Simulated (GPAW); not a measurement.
# How all numerical settings together moves the magnetism of free-standing square Fe monolayer, spacing 3.024 A, part 2 of 2

Wanted: the cheapest choice of all numerical settings together that holds the magnetic results of free-standing square Fe monolayer, spacing 3.024 A.

GPAW 26.7.0; LDA; plane waves with GPAW's PAW setups, scalar-relativistic.

So far, largest spin moment in the augmentation sphere (μB): step 2 (rung 1 (280 eV, mesh 4×4×1), start ferro +) 2.95; step 4 (rung 2 (380 eV, mesh 6×6×1), start ferro +) 3.06; step 5 (rung 2 (380 eV, mesh 3×6×1), start antiferro q=(1/2,1/2,0) +-) 3.07; step 6 (rung 3 (500 eV, mesh 8×8×1), start ferro +) 3.12; step 7 (rung 3 (500 eV, mesh 4×8×1), start antiferro q=(1/2,1/2,0) +-) 3.09.

**8. Rung 4 (700 eV, mesh 10×10×1), start ferro +**

File order1.py:

```python
import json
import numpy as np
from ase import Atoms
from ase.parallel import paropen, parprint
from gpaw import GPAW

atoms = Atoms(['Fe'],
    cell=[[3.024, 0.0, 0.0],
         [0.0, 3.024, 0.0],
         [0.0, 0.0, 14.0]],
    scaled_positions=[[0.0, 0.0, 0.5]],
    pbc=True,
    magmoms=[2.8])
atoms.calc = GPAW(mode={'name': 'pw', 'ecut': 700},
    xc='LDA',
    kpts={'size': (10, 10, 1), 'gamma': True},
    occupations={'name': 'fermi-dirac', 'width': 0.05},
    convergence={'density': 1e-05, 'energy': 1e-05},
    maxiter=200,
    txt='order1.txt')
e = atoms.get_potential_energy(force_consistent=True)
res = {'free_energy': e, 'energy_sigma0': atoms.get_potential_energy(), 'fermi_energy': atoms.calc.get_fermi_level()}
res['moments'] = atoms.get_magnetic_moments().tolist()
res['total'] = atoms.get_magnetic_moment()
parprint('site moments (muB):', np.round(res['moments'], 3))
parprint(f"total moment: {res['total']:.3f} muB")
parprint(f'free energy: {e:.6f} eV')
atoms.calc.write('order1.gpw')
with paropen('results.json', 'w') as f:
    json.dump(res, f)
```

On the command line:

```sh
> OMP_NUM_THREADS=1 python3 order1.py > order1.log
```

The log of the run:

```text
site moments (muB): [3.113]
total moment: 3.379 muB
free energy: -6.120510 eV

--- order1.txt ---
Input parameters:
  mode=PW(ecut=700),
  convergence={'density': 1e-05, 'energy': 1e-05},
  kpts=MonkhorstPack(size=(10, 10, 1), gamma=True),
  maxiter=200,
  occupations=Occupations(name='fermi-dirac', width=0.05),
  xc=XC(name='LDA')

Diagonalizing LCAO Hamiltonian
Converting LCAO to pw mode
   .------.
  /|      |
[...]
|          3 |        -5.133 |     1.000 |        -2.235 |     0.000 |
|          4 |        -5.133 |     1.000 |        -2.235 |     0.000 |
|          5 |        -4.819 |     1.000 |        -1.760 |     0.000 |
|          6 |        -2.101 |     0.000 |        -1.692 |     0.000 |
|          7 |         0.990 |     0.000 |         1.094 |     0.000 |
|          8 |         2.196 |     0.000 |         2.268 |     0.000 |

No gap
No difference between direct/indirect transitions


[key lines of the parts left out:]
Free energy:      -6.120510
Converged in 22 steps
dipole moment: (-7.325407, -7.325407, -0.000070)  # |e|*Ang
Fermi level: -2.826
```

The job ended after 38 s (1 MPI rank of Arm Neoverse V2, shared host; peak memory 0.25 GiB).

This step gave:

| Property | Result |
| --- | --- |
| magnetization | 3.379 μB |
| final state | ferromagnetic |
| largest moment | 3.113 μB |

The largest moment moves by -0.01 μB from rung 3, at 2.4 times its CPU time.

**9. Rung 4 (700 eV, mesh 5×10×1), start antiferro q=(1/2,1/2,0) +-**

File order2.py:

```python
import json
import numpy as np
from ase import Atoms
from ase.parallel import paropen, parprint
from gpaw import GPAW

atoms = Atoms(['Fe', 'Fe'],
    cell=[[6.048, 0.0, 0.0],
         [3.024, 3.024, 0.0],
         [0.0, 0.0, 14.0]],
    scaled_positions=[[0.0, 0.0, 0.5],
         [0.5, 0.0, 0.5]],
    pbc=True,
    magmoms=[2.8, -2.8])
atoms.calc = GPAW(mode={'name': 'pw', 'ecut': 700},
    xc='LDA',
    kpts={'size': (5, 10, 1), 'gamma': True},
    occupations={'name': 'fermi-dirac', 'width': 0.05},
    convergence={'density': 1e-05, 'energy': 1e-05},
    maxiter=200,
    txt='order2.txt')
e = atoms.get_potential_energy(force_consistent=True)
res = {'free_energy': e, 'energy_sigma0': atoms.get_potential_energy(), 'fermi_energy': atoms.calc.get_fermi_level()}
res['moments'] = atoms.get_magnetic_moments().tolist()
res['total'] = atoms.get_magnetic_moment()
parprint('site moments (muB):', np.round(res['moments'], 3))
parprint(f"total moment: {res['total']:.3f} muB")
parprint(f'free energy: {e:.6f} eV')
atoms.calc.write('order2.gpw')
with paropen('results.json', 'w') as f:
    json.dump(res, f)
```

On the command line:

```sh
> OMP_NUM_THREADS=1 python3 order2.py > order2.log
```

The log of the run:

```text
UserWarning: Initial realspace grid (40,27,90) inconsistent with symmetries.
UserWarning: Using symmetrized grid: (40,40,90).

site moments (muB): [ 3.091 -3.091]
total moment: -0.000 muB
free energy: -11.755380 eV

--- order2.txt ---
Input parameters:
  mode=PW(ecut=700),
  convergence={'density': 1e-05, 'energy': 1e-05},
  kpts=MonkhorstPack(size=(5, 10, 1), gamma=True),
  maxiter=200,
[...]
|          3 |        -5.441 |     1.000 |        -5.441 |     1.000 |
|          4 |        -5.441 |     1.000 |        -5.441 |     1.000 |
[...]
|         10 |        -2.438 |     0.001 |        -2.438 |     0.001 |
|         11 |        -1.963 |     0.000 |        -1.963 |     0.000 |
|         12 |         1.103 |     0.000 |         1.103 |     0.000 |
|         13 |         1.103 |     0.000 |         1.103 |     0.000 |

No gap
No difference between direct/indirect transitions


[key lines of the parts left out:]
Free energy:     -11.755380
Converged in 26 steps
dipole moment: (-29.340678, -14.670322, -0.000140)  # |e|*Ang
Fermi level: -2.804
```

It took 4.5 min on 1 MPI rank; peak memory 0.55 GiB.

This step gave:

```yaml
magnetization: 0 μB
final_state: antiferromagnetic
largest_moment: 3.091 μB
```

This start lies +242.8 meV a seeded atom from the first, a change of +46.1 meV since rung 3; its largest moment is 3.09 μB.

**10. The rungs together**

Ladder, by row:

```
rung  cutoff (eV)     mesh  smearing (eV)  state from the first start  state from the second start  second less first (meV a seeded atom)  moment, first (μB)  moment, second (μB)  CPU time (s)
   1          280    4x4x1            0.2               ferromagnetic            antiferromagnetic                                   71.8               2.945                2.957         17.28
   2          380    6x6x1           0.15               ferromagnetic            antiferromagnetic                                  154.3               3.064                3.067         49.75
   3          500    8x8x1            0.1               ferromagnetic            antiferromagnetic                                  196.8               3.118                3.088         89.47
   4          700  10x10x1           0.05               ferromagnetic            antiferromagnetic                                  242.8               3.113                3.091         307.6
```

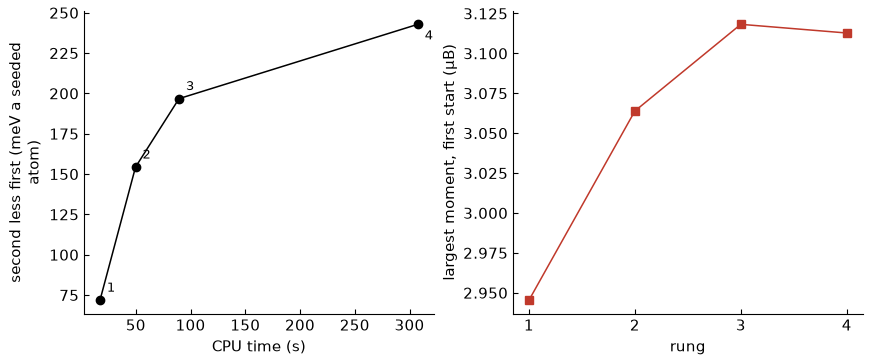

Result against cost, rungs numbered as in the table, and the moment by rung.

**11. Outcome**

```yaml
range_of_the_moment_in_the_table_first_start: 2.95 to 3.12 μB
range_of_cpu_time: 17 s to 5.1 min
range_of_the_energy_difference: 71.8 to 243 meV a seeded atom
```

What this shows: Only the last rung can serve as the reference, and the rung before it is still 46 meV away, so convergence is not shown. The first start ends lower on every rung of the table; whether functional and cell give the true order is another question.

[Logs and program files are shortened in this print: banners, set-up blocks, solver, clock and traceback lines can be left out without a mark of their own.]

[Logs are printed without paths, hosts, clocks, repeated set-up lines and the standing remarks that a program may print on its own settings, such as how far it seeks lower states.]

[Hosts, paths, dates, database ids (printed as entryN), source tags and the programs' standing remarks are cut or masked in the printed files.]

[Where a cell is said to come from a database of computed structures, the database is the Materials Project.]
